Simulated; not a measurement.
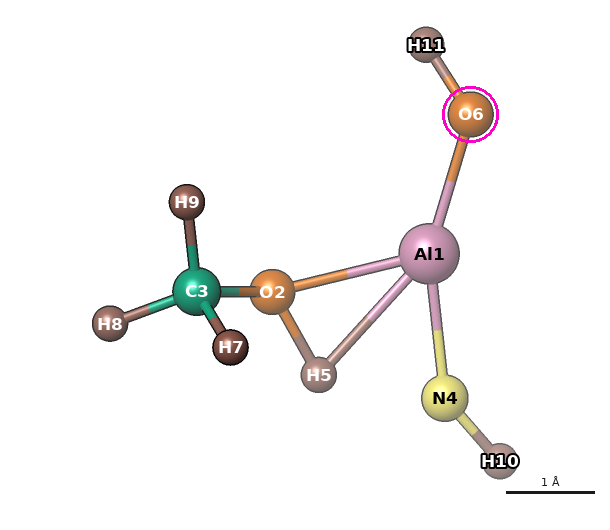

Source: calculation with the program.

Orthographic view. Depth is shown by fading: the farther an atom, the more it takes the colour of the background. Geometry: start.

### Name the neighbours of the circled atom.

The circled atom is O6; it is bonded to Al1, H11.

### What is the shortest path along bonds from the circled atom to H10?

O6–Al1–N4–H10, 3 bonds; through space the two are 4.09 Å apart.

### Of O2 and C3, which is nearer the viewer?

C3; the bond to O2 points away from the viewer, so it looks shorter than its 1.41 Å.

Timing: the PBE0-D4/def2-SVP run behind this (11 atoms in its input) took 63 s on 4 threads of Arm Neoverse V1. The host was shared with other jobs. The program was a development build.
